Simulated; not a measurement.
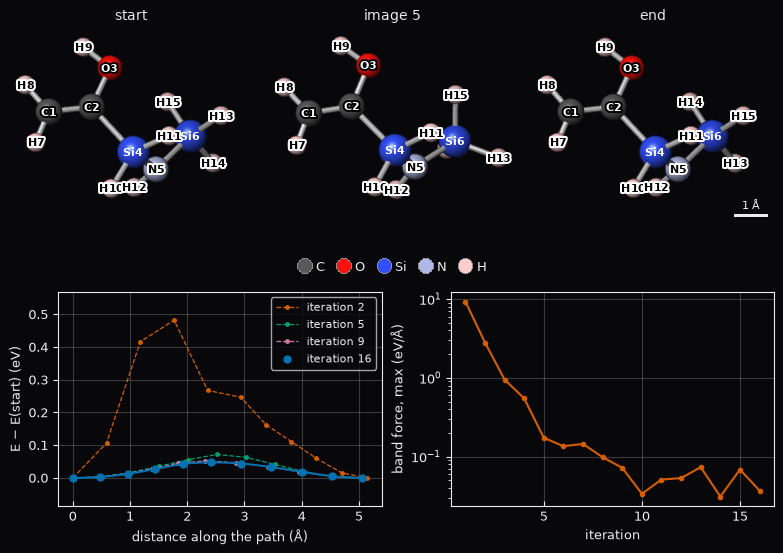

A nudged-elastic-band calculation for C2H9NOSi2. Images are numbered from 0 (start) to 10 (end). The plot follows the band through its iterations. A ball-and-stick model, seen at a tilt.

Computed with an electronic-structure code, RKS PBE-D4/STO-3G. Settings: 9 movable images; climbing image; force threshold 0.05 eV/Å; iteration limit 34; starting path through a guess of the saddle point.

**Did the band converge, and can the barrier be trusted?**

The result is final at these settings. The band converged in 16 iterations. The largest component of the band force went from 9.3 to 0.037 eV/Å. The climbing image converged on the top of the path. Its vibrational analysis gives one imaginary mode (97i cm⁻¹), as a transition state must have. The first iteration put the highest image at 3.552 eV. The barrier is about 0.047 eV in both directions, with image 5 at the top; the ends have the same energy.

Limits of the set-up: STO-3G is a minimal basis, so the numbers are rough.

Wall-clock times: PBE-D4/STO-3G vibrational analysis, 6.2 min; PBE-D4/STO-3G path search (15 atoms), 13 min. They ran on one thread of Arm Neoverse N1. This isn't a like-for-like benchmark. The hosts were shared with other jobs. The program was a development build.
